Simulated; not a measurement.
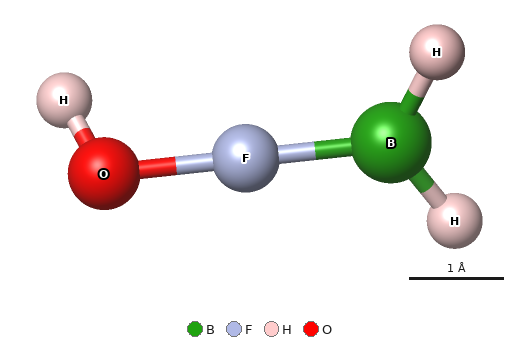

Figure 1. The structure as given in the input (ball-and-stick view, seen at a tilt). Bond lengths as drawn: B–F 1.57 Å, B–H 1.19 Å, F–O 1.53 Å and H–O 1.01 Å.

## Run report: BH3OF, geometry relaxation

- system: BH3OF, multiplicity 2
- method: UKS PBE-D4/cc-pVDZ

The input holds or restrains some coordinates. It belongs to a series of runs on one base structure; here: pulled along the bonds that form and break, towards end B.

### Input file
```yaml
crystal:
  periodic: [false, false, false]
  atoms:
    - { symbol: B, position_ang: [0.0, 0.0, 0.0] }
    - { symbol: F, position_ang: [0.0, 0.0, 1.57] }
    - { symbol: H, position_ang: [1.0305, 0.0, -0.595] }
    - { symbol: H, position_ang: [-1.0305, 0.0, -0.595] }
    - { symbol: O, position_ang: [0.0, 0.0, 3.1] }
    - { symbol: H, position_ang: [-0.5144, -0.8011, 3.4371] }
magnetization:
  spin_polarized: true
  initial_magnetization: 1
basis:
  gaussian: { orbitals: cc-pVDZ }
hamiltonian:
  xc: pbe
  dispersion: d4
relax:
  f_tol: 0.15
  max_steps: 25
  restrain:
    - { distance: [1, 4], at: 1.23, k: 30.0 }
    - { distance: [0, 1], at: 2.52, k: 30.0 }
```

Hardware: 1 thread of Intel Xeon (Granite Rapids), 32 GiB of memory available, shared host.

Command:
```bash
dft run input.yaml --threads 1 --pin off --max-ram 2048MiB --backend cpu --events-out ev --progress --plain --runs-dir out
```

### Log
```
The last accepted step is kept in [file] (removed where the run ends without a failure and the disk answers)
Engine: dft, x86_64-unknown-linux-gnu
Functional definition: PBE
  parameter kappa = 0.804
  parameter beta = 0.06672455060314922
  exchange = pbe_x(kappa = kappa, mu = beta*pi^2/3)
  correlation = pbe_c(beta = beta)
599 factors; their error is unknown
mean field evaluation 1: about -5474.5001 eV, gradient 2.9e1 eV
mean field evaluation 2: about -5392.7960 eV, gradient 1.1e2 eV
mean field evaluation 4: about -5477.7441 eV, gradient 6.6e0 eV
mean field evaluation 8: about -5477.9127 eV, gradient 1.7e-1 eV
mean field evaluation 16: about -5477.8776 eV, gradient 6.7e-5 eV
mean field -5477.87763840 eV, -201.3082901724 hartree, gradient 1.9e-5 eV, S^2 0.752215; 2 other end points of the search recorded, 0 dependent functions left out
the calculation of the forces begins
reference -5477.87766785 eV, -201.3082912547 hartree; 13, 12 occupied and 44, 45 virtual orbitals, 599 factors
relax step   1: F+E_penalty+E_count = -5477.92162734 eV  Δ(F+E_penalty+E_count) = +0.000e0 eV  max|allowed force component| = 1.215e1 eV/Å  E_restraint = 14.88750000 eV  max|allowed force component, restraints' pulls added| = 2.624e1 eV/Å  Δτ_max = 0.0000 Å  (56 SCF iters, accepted)
  distance F 1 - O 4 = 1.5300 Å
  distance B 0 - F 1 = 1.5700 Å
these checks for a lower state are left out or cut short: starts, cluster_reference, orbital_swaps, neighbouring_geometries, increment
599 factors; their error is unknown
mean field evaluation 32: about -5477.0700 eV, gradient 1.7e-3 eV
mean field -5477.07001381 eV, -201.2786105162 hartree, gradient 9.7e-6 eV, S^2 0.757218; 0 other end points of the search recorded, 0 dependent functions left out
[... from here on the field's lines of each further geometry are left out, up to the last ...]
relax step   2: F+E_penalty+E_count = -5477.11471920 eV  Δ(F+E_penalty+E_count) = +8.069e-1 eV  max|allowed force component| = 7.125e0 eV/Å  E_restraint = 6.49571699 eV  max|allowed force component, restraints' pulls added| = 1.939e1 eV/Å  Δτ_max = 0.1960 Å  (40 SCF iters, accepted)
relax step   3: F+E_penalty+E_count = -5476.25349649 eV  Δ(F+E_penalty+E_count) = +8.612e-1 eV  max|allowed force component| = 4.349e0 eV/Å  E_restraint = 1.05988226 eV  max|allowed force component, restraints' pulls added| = 6.905e0 eV/Å  Δτ_max = 0.1947 Å  (42 SCF iters, accepted)
relax step   4: F+E_penalty+E_count = -5476.05224100 eV  Δ(F+E_penalty+E_count) = +2.013e-1 eV  max|allowed force component| = 4.924e0 eV/Å  E_restraint = 0.22705019 eV  max|allowed force component, restraints' pulls added| = 2.100e0 eV/Å  Δτ_max = 0.1435 Å  (39 SCF iters, accepted)
relax step   5: F+E_penalty+E_count = -5476.29623762 eV  Δ(F+E_penalty+E_count) = -2.440e-1 eV  max|allowed force component| = 2.968e0 eV/Å  E_restraint = 0.36627470 eV  max|allowed force component, restraints' pulls added| = 1.766e0 eV/Å  Δτ_max = 0.2000 Å  (35 SCF iters, accepted)
relax step   6: F+E_penalty+E_count = -5476.36938193 eV  Δ(F+E_penalty+E_count) = -7.314e-2 eV  max|allowed force component| = 2.491e0 eV/Å  E_restraint = 0.51925139 eV  max|allowed force component, restraints' pulls added| = 3.180e0 eV/Å  Δτ_max = 0.1949 Å  (37 SCF iters, rejected (line search))
relax step   7: F+E_penalty+E_count = -5476.29898869 eV  Δ(F+E_penalty+E_count) = -2.751e-3 eV  max|allowed force component| = 3.231e0 eV/Å  E_restraint = 0.32366960 eV  max|allowed force component, restraints' pulls added| = 1.169e0 eV/Å  Δτ_max = 0.0975 Å  (36 SCF iters, accepted)
relax step   8: F+E_penalty+E_count = -5476.29828124 eV  Δ(F+E_penalty+E_count) = +7.075e-4 eV  max|allowed force component| = 3.285e0 eV/Å  E_restraint = 0.28577165 eV  max|allowed force component, restraints' pulls added| = 7.697e-1 eV/Å  Δτ_max = 0.0999 Å  (36 SCF iters, accepted)
relax step   9: F+E_penalty+E_count = -5476.29357536 eV  Δ(F+E_penalty+E_count) = +4.706e-3 eV  max|allowed force component| = 3.428e0 eV/Å  E_restraint = 0.23739317 eV  max|allowed force component, restraints' pulls added| = 2.413e-1 eV/Å  Δτ_max = 0.1499 Å  (36 SCF iters, accepted)
relax step  10: F+E_penalty+E_count = -5476.28592464 eV  Δ(F+E_penalty+E_count) = +7.651e-3 eV  max|allowed force component| = 3.482e0 eV/Å  E_restraint = 0.21721649 eV  max|allowed force component, restraints' pulls added| = 4.540e-1 eV/Å  Δτ_max = 0.0591 Å  (32 SCF iters, accepted)
relax step  11: F+E_penalty+E_count = -5476.39833747 eV  Δ(F+E_penalty+E_count) = -1.124e-1 eV  max|allowed force component| = 2.102e0 eV/Å  E_restraint = 0.38936445 eV  max|allowed force component, restraints' pulls added| = 2.357e0 eV/Å  Δτ_max = 0.1989 Å  (37 SCF iters, rejected (line search))
relax step  12: F+E_penalty+E_count = -5476.33032610 eV  Δ(F+E_penalty+E_count) = -4.440e-2 eV  max|allowed force component| = 3.016e0 eV/Å  E_restraint = 0.23891681 eV  max|allowed force component, restraints' pulls added| = 8.856e-2 eV/Å  Δτ_max = 0.0991 Å  (36 SCF iters, accepted)
relax step  13: F+E_penalty+E_count = -5476.37840859 eV  Δ(F+E_penalty+E_count) = -4.808e-2 eV  max|allowed force component| = 2.526e0 eV/Å  E_restraint = 0.28039685 eV  max|allowed force component, restraints' pulls added| = 5.471e-1 eV/Å  Δτ_max = 0.0980 Å  (36 SCF iters, accepted)
the calculation of the forces begins
reference -5476.29868407 eV, -201.2502646709 hartree; 13, 12 occupied and 44, 45 virtual orbitals, 599 factors
relax step  14: F+E_penalty+E_count = -5476.34481083 eV  Δ(F+E_penalty+E_count) = +3.360e-2 eV  max|allowed force component| = 2.949e0 eV/Å  E_restraint = 0.22932613 eV  max|allowed force component, restraints' pulls added| = 5.223e-2 eV/Å  Δτ_max = 0.1260 Å  (35 SCF iters, accepted)
  distance F 1 - O 4 = 1.3533 Å
  distance B 0 - F 1 = 2.5114 Å
```

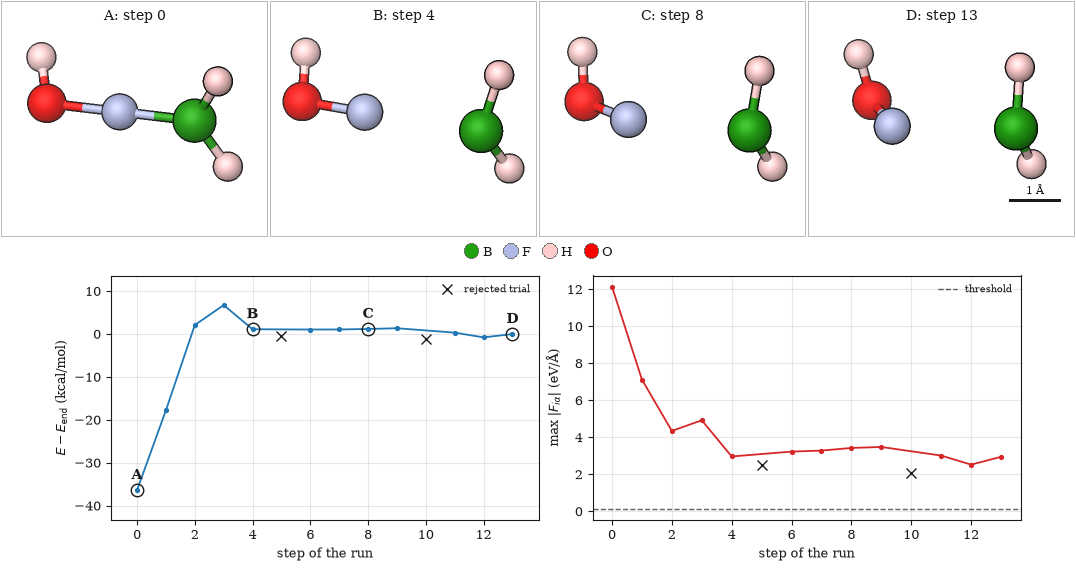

Figure 2. Frames of the restrained relaxation (ball-and-stick view, seen at a tilt) above the curves, on which the letters mark them (the first geometry is step 0 here and step 1 in the log).

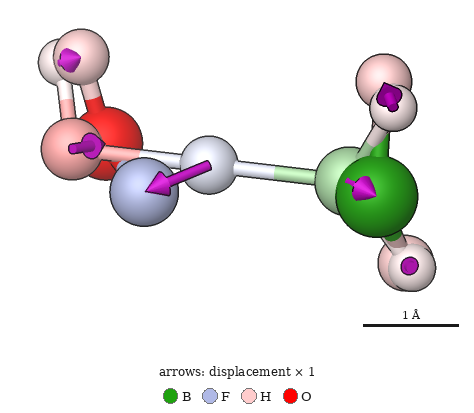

Figure 3. Start (faint) and end (solid) with the displacements as pink arrows, at true length (ball-and-stick view, seen at a tilt). The two geometries are laid on each other by the best rigid fit. The largest move after the best rigid fit is that of F2, 0.79 Å. Largest moves by element: F 0.79 Å, O 0.55 Å, B 0.48 Å, H 0.43 Å. Distances before and after: B1–F2 1.570 → 2.511 Å, F2–O5 1.530 → 1.353 Å, O5–H6 1.010 → 0.987 Å, B1–H3 1.190 → 1.212 Å. Bonds break: B1–F2 (1.57 → 2.51 Å). Among the angles that change: H3–B1–H4 120.0° → 129.5°, F2–O5–H6 109.5° → 100.7°. The energy rises by 36.4 kcal/mol in 13 geometry steps. The largest force component goes from 12 to 2.9 eV/Å. The line search rejected the trial steps at points 5, 10 (counted from 0) and went back. (Atoms are counted from 1 in the order of the input.)

```
599 factors; their error is unknown
mean field -5476.29865457 eV, -201.2502635869 hartree, gradient 2.2e-5 eV, S^2 0.751818; 2 other end points of the search recorded, 0 dependent functions left out
the calculation of the forces begins
reference -5476.29868407 eV, -201.2502646709 hartree; 13, 12 occupied and 44, 45 virtual orbitals, 599 factors
Total energy: -5476.34484032 eV, -201.2519608821 hartree
Atom 0 at    -0.036969     0.266670    -0.395903 Å, force    -0.011681     0.027621     0.290232 eV/Å
Atom 1 at    -0.001050     0.594854     2.093691 Å, force    -0.602724     2.929293    -2.491637 eV/Å
Atom 2 at     1.100506    -0.146097    -0.461376 Å, force     0.003932    -0.003158    -0.001057 eV/Å
Atom 3 at    -1.082095    -0.351151    -0.377396 Å, force     0.011573    -0.002855     0.009206 eV/Å
Atom 4 at     0.215606    -0.469725     2.900709 Å, force     0.638291    -2.948729     2.204066 eV/Å
Atom 5 at    -0.710397    -0.695651     3.157376 Å, force    -0.039391    -0.002172    -0.010808 eV/Å
Dipole moment:    -0.296431    -0.250882     0.313964 e Å
```

### Trajectory as extended XYZ (Å, eV, eV/Å), 14 frames, from step=1 to step=14
```
6
Properties=species:S:1:pos:R:3:forces:R:3 step=1 energy=-5477.92163
B     0.0000    0.0000    0.0000   -0.0456  -0.0036   2.2566
F     0.0000    0.0000    1.5700   -0.0568  -0.1141 -12.1467
H     1.0305    0.0000   -0.5950    0.7159   0.0300   0.2263
H    -1.0305    0.0000   -0.5950   -0.7232  -0.0595   0.2001
O     0.0000    0.0000    3.1000   -0.1236  -0.3951  10.0601
H    -0.5144   -0.8011    3.4371    0.2332   0.5423  -0.5963
6
Properties=species:S:1:pos:R:3:forces:R:3 step=2 energy=-5477.11472
B     0.0006    0.0097   -0.1958   -0.0121   0.0639   1.7352
F     0.0158    0.0159    1.7366   -0.1517  -0.0297  -7.1252
H     1.0931    0.0098   -0.6907    0.2128  -0.0097   0.1003
H    -1.0947   -0.0133   -0.6872   -0.1962  -0.0644   0.1098
O     0.0197   -0.0151    3.2625   -0.1005  -0.4117   5.6787
H    -0.5490   -0.8081    3.4917    0.2478   0.4516  -0.4987
6
Properties=species:S:1:pos:R:3:forces:R:3 step=3 energy=-5476.25350
B    -0.0031    0.0123   -0.3894    0.0811   0.1301   0.9481
F     0.0198    0.0190    1.9312   -0.0259   0.1184  -4.3488
H     1.1321    0.0092   -0.7238    0.3498  -0.0492  -0.4270
H    -1.1358   -0.0181   -0.7218   -0.4264  -0.0757  -0.4500
O     0.0261   -0.0151    3.3367   -0.1723  -0.4196   4.3168
H    -0.5536   -0.8083    3.4842    0.1937   0.2960  -0.0392
6
Properties=species:S:1:pos:R:3:forces:R:3 step=4 energy=-5476.05224
B    -0.0031    0.0718   -0.4709    0.0230   0.3274   0.5815
F     0.0188    0.0067    2.0742    0.0871   0.3337  -4.9238
H     1.1349   -0.0093   -0.8294    0.1172  -0.1602  -0.3249
H    -1.1340   -0.0354   -0.8426   -0.1373  -0.1754  -0.3344
O     0.0218   -0.0237    3.4241   -0.0787  -0.3224   4.7463
H    -0.5528   -0.8112    3.5616   -0.0113  -0.0030   0.2553
6
Properties=species:S:1:pos:R:3:forces:R:3 step=5 energy=-5476.29624
B    -0.0041    0.2717   -0.4649   -0.0929  -0.2487  -0.1338
F     0.0202    0.0802    2.0491   -0.1252   0.4964  -2.9678
H     1.1097   -0.0993   -0.8175   -0.2682   0.0752   0.1082
H    -1.1074   -0.1566   -0.8074    0.3690   0.1171   0.1463
O     0.0653   -0.0869    3.4246    0.1185  -0.4578   2.8849
H    -0.5981   -0.8102    3.5332   -0.0012   0.0177  -0.0378
6
Properties=species:S:1:pos:R:3:forces:R:3 step=6 energy=-5476.36938 accepted=F
B    -0.0109    0.2333   -0.4414   -0.0049  -0.0912   0.0178
F    -0.0369    0.2231    2.0846   -0.1726   0.9863  -2.4913
H     1.1092   -0.0691   -0.8182   -0.1495   0.0414   0.1330
H    -1.0895   -0.2068   -0.8069    0.1519   0.0301   0.1355
O     0.1980   -0.2285    3.4058   -1.3309  -1.7344   2.0256
H    -0.6842   -0.7532    3.4932    1.5060   0.7678   0.1794
6
Properties=species:S:1:pos:R:3:forces:R:3 step=7 energy=-5476.29899
B    -0.0066    0.2691   -0.4609   -0.0127  -0.1099   0.0251
F     0.0156    0.1771    2.0589   -0.2311   0.8745  -3.2308
H     1.1023   -0.1136   -0.7877   -0.1177   0.0266   0.0604
H    -1.1003   -0.1832   -0.7564    0.1426   0.0295   0.0743
O     0.0954   -0.1374    3.3970    0.2347  -0.8340   3.1133
H    -0.6209   -0.8131    3.4661   -0.0157   0.0133  -0.0424
6
Properties=species:S:1:pos:R:3:forces:R:3 step=8 energy=-5476.29828
B    -0.0116    0.2936   -0.4716   -0.0108  -0.1242   0.1560
F     0.0082    0.2543    2.0477   -0.3518   1.2839  -3.2853
H     1.0999   -0.1303   -0.7165   -0.0513   0.0256   0.0058
H    -1.0955   -0.2248   -0.6656    0.0794   0.0290   0.0217
O     0.1339   -0.1973    3.3329    0.3332  -1.2353   3.1203
H    -0.6492   -0.7966    3.3901    0.0013   0.0209  -0.0185
6
Properties=species:S:1:pos:R:3:forces:R:3 step=9 energy=-5476.29357
B    -0.0167    0.2875   -0.4561    0.0170  -0.0256   0.2210
F     0.0047    0.3557    2.0636   -0.5371   1.9642  -3.4282
H     1.1019   -0.1190   -0.6824    0.0097  -0.0038   0.0062
H    -1.0833   -0.2752   -0.5794   -0.0157  -0.0223   0.0068
O     0.1781   -0.3028    3.2360    0.5088  -1.9570   3.2418
H    -0.6991   -0.7473    3.3353    0.0173   0.0444  -0.0477
6
Properties=species:S:1:pos:R:3:forces:R:3 step=10 energy=-5476.28593
B    -0.0179    0.2825   -0.4431    0.0046  -0.0001   0.2065
F    -0.0029    0.3954    2.0730   -0.6262   2.2629  -3.4817
H     1.1031   -0.1211   -0.6625    0.0120  -0.0087   0.0235
H    -1.0816   -0.2878   -0.5600   -0.0100  -0.0245   0.0222
O     0.1892   -0.3384    3.1901    0.7586  -2.2166   3.2709
H    -0.7043   -0.7317    3.3196   -0.1390  -0.0130  -0.0414
6
Properties=species:S:1:pos:R:3:forces:R:3 step=11 energy=-5476.39834 accepted=F
B    -0.0250    0.2778   -0.4196   -0.0308  -0.0316   0.2837
F    -0.0273    0.5184    2.0882   -0.2922   1.8532  -2.1017
H     1.1066   -0.1253   -0.5842    0.0027   0.0243   0.0325
H    -1.0727   -0.3336   -0.4865    0.0216   0.0228   0.0258
O     0.2427   -0.4585    3.0410   -1.4194  -2.0561   1.9850
H    -0.7387   -0.6799    3.2783    1.7181   0.1875  -0.2254
6
Properties=species:S:1:pos:R:3:forces:R:3 step=12 energy=-5476.33033
B    -0.0220    0.2805   -0.4299   -0.0124  -0.0173   0.2575
F    -0.0055    0.4739    2.0769   -0.6050   2.4064  -3.0160
H     1.1036   -0.1341   -0.6041    0.0007   0.0020   0.0177
H    -1.0804   -0.3112   -0.4865    0.0134  -0.0031   0.0110
O     0.2035   -0.3861    3.1044    0.5662  -2.4389   2.7804
H    -0.7136   -0.7241    3.2562    0.0371   0.0509  -0.0506
6
Properties=species:S:1:pos:R:3:forces:R:3 step=13 energy=-5476.37841
B    -0.0245    0.2683   -0.3998   -0.0165   0.0403   0.2090
F    -0.0137    0.5413    2.0988   -0.5292   2.3703  -2.5262
H     1.1048   -0.1377   -0.5735   -0.0072   0.0009   0.0586
H    -1.0789   -0.3304   -0.4612    0.0175  -0.0078   0.0501
O     0.2162   -0.4389    3.0229    0.3118  -2.4531   2.2502
H    -0.7184   -0.7037    3.2299    0.2235   0.0494  -0.0416
6
Properties=species:S:1:pos:R:3:forces:R:3 step=14 energy=-5476.34481
B    -0.0370    0.2667   -0.3959   -0.0117   0.0276   0.2902
F    -0.0010    0.5949    2.0937   -0.6027   2.9293  -2.4916
H     1.1005   -0.1461   -0.4614    0.0039  -0.0032  -0.0011
H    -1.0821   -0.3512   -0.3774    0.0116  -0.0029   0.0092
O     0.2156   -0.4697    2.9007    0.6383  -2.9487   2.2041
H    -0.7104   -0.6957    3.1574   -0.0394  -0.0022  -0.0108
```

### Summary

| quantity | value |
| --- | --- |
| outcome | converged under the restraints of the input |
| total energy | −5476.3448 eV |
| mean-field energy | −5476.2987 eV |
| ⟨S²⟩ | 0.752 |
| largest force (length of the vector) at the end, held atoms and coordinates included | 3.893 eV/Å |
| wall time | 16 s |
| peak memory | 0.16 GiB |
